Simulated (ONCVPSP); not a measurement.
Eu: pseudopotential generation

System: europium (Eu, Z = 63), core [Kr], reference valence 4d10 4f7 5s2 5p6 6s2, valence charge 27.
Method: ONCV potential, PBE, scalar-relativistic, made with ONCVPSP 4.0.1.

### The input
```
# ATOM AND REFERENCE CONFIGURATION
# atsym  z   nc   nv     iexc    psfile
  Eu 63.00    8    5        4      upf
#
#   n    l    f
    1    0    2.00
    2    0    2.00
    2    1    6.00
    3    0    2.00
    3    1    6.00
    3    2   10.00
    4    0    2.00
    4    1    6.00
    4    2   10.00
    4    3    7.00
    5    0    2.00
    5    1    6.00
    6    0    2.00
#
# PSEUDOPOTENTIAL AND OPTIMIZATION
# lmax
    3
#
#   l,   rc,      ep,       ncon, nbas, qcut
    0    2.30    0.00    4    8    4.50
    1    1.95    0.00    4    7    7.30
    2    0.95    0.00    4    9   19.00
    3    1.25    0.00    4    9   11.90
#
# LOCAL POTENTIAL
# lloc, lpopt,  rc(5),   dvloc0
    4    5    0.95    1.00
#
# VANDERBILT-KLEINMAN-BYLANDER PROJECTORs
# l, nproj, debl
    0    2    2.80
    1    2    3.00
    2    2    1.90
    3    2    3.00
#
# MODEL CORE CHARGE
# icmod, fcfact, rcfact
    2    0.70    1.15
#
# LOG DERIVATIVE ANALYSIS
# epsh1, epsh2, depsh
   -6.00    5.00    0.04
#
# OUTPUT GRID
# rlmax, drl
    6.00    0.01
#
# TEST CONFIGURATIONS
# ncnf
    4
# nvcnf
#   n    l    f
    5
    4    2   10.00
    4    3    7.00
    5    0    2.00
    5    1    6.00
    6    0    1.00
#
    5
    4    2   10.00
    4    3    7.00
    5    0    2.00
    5    1    6.00
    6    0    0.00
#
    5
    4    2   10.00
    4    3    6.00
    5    0    2.00
    5    1    6.00
    6    0    0.00
#
    6
    4    2   10.00
    4    3    6.00
    5    0    2.00
    5    1    6.00
    6    0    2.00
    5    2    1.00
#
```

Command:
```bash
oncvpsp.x < Eu.dat > Eu.out
```

### Log (extracts)
```
ONCVPSP  (Optimized Norm-Conservinng Vanderbilt PSeudopotential)
scalar-relativistic version 4.0.1

ONCVPSP  (Optimized Norm-Conservinng Vanderbilt PSeudopotential)
scalar-relativistic version 4.0.1 03/01/2019

While it is not required under the terms of the GNU GPL, it is
suggested that you cite D. R. Hamann, Phys. Rev. B 88, 085117 (2013)
in any publication utilizing these pseudopotentials.

sratom123: lschfb convergence ERROR n,l,iter=   4   3   4
```

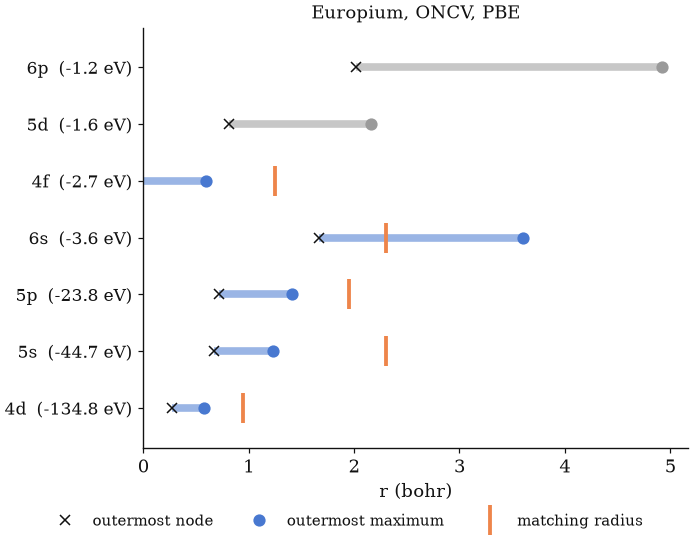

Fig. 1: Outer shells of the all-electron reference atom: each bar runs from the outermost node (or the nucleus) to the outermost maximum of u(r); the tick is the radius chosen for the pseudo-wave. Shells without a tick have no pseudo-wave of their own. Levels, nodes and maxima are from ld1.x, scalar-relativistic.

- Radii against the shells: 4d: 0.95 bohr, outside the maximum; 5s: 2.30 bohr, outside the maximum; 5p: 1.95 bohr, outside the maximum; 6s: 2.30 bohr, between node and maximum; 4f: 1.25 bohr, outside the maximum.

### Outcome

- outcome: refused by the program
- hardware: 1 CPU thread, shared host

### Diagnosis

The generator stopped with the message “sratom123: lschfb convergence ERROR n,l,iter= 4 3 4”. In words: the all-electron bound-state solver failed for one shell.

Timing: the ONCVPSP run behind this lasted 0.04 s of wall time on one thread (processor not recorded).
